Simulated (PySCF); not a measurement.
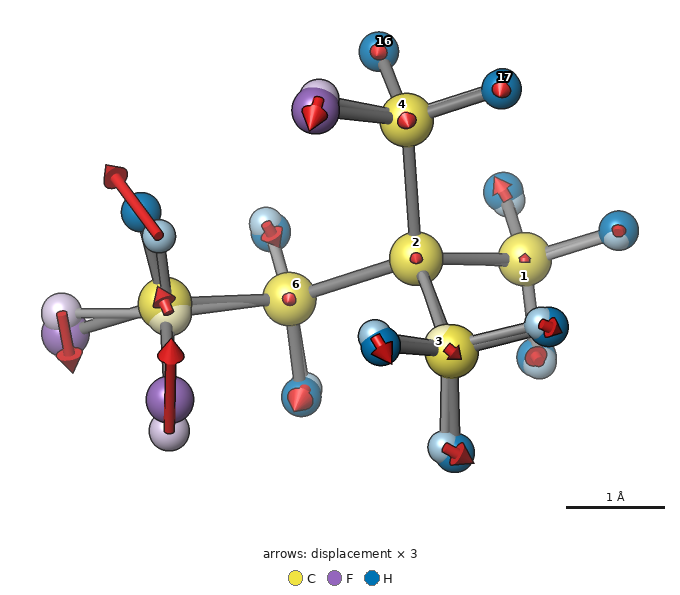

This is a relaxation of C₆H₁₁F₃. The starting structure is drawn faded, the final one solid; red arrows show the displacements, 3 times their true length. The two geometries are superimposed by the best rigid fit.

Style: ball-and-stick. Shown from a free direction.

The start comes from GFN2-xTB. Its atoms were then displaced at random by about 0.01 Å.

Theory: PBE0-D3(BJ)/def2-SVP geometry optimisation, gas phase in PySCF 2.14.0, density-fitted response routines. 

**Describe the change and its energy.**

After 12 geometry steps the energy has fallen by 14.2 kJ/mol. The atom that moves furthest after the best rigid fit is an H atom (0.42 Å). Largest moves by element: H 0.42 Å, F 0.41 Å, C 0.11 Å. Some distances before and after: C–F 1.341 → 1.378 Å, C–H 1.069 → 1.102 Å, C–C 1.535 → 1.510 Å, C–H 1.124 → 1.104 Å. Bond angles that change, for instance: C–C–F 114.4° → 111.7°, C–C–C 116.4° → 118.7°, H–C–H 105.5° → 107.6°. The run took 6.2 min on 1 thread of Arm Neoverse N1, on a shared host.
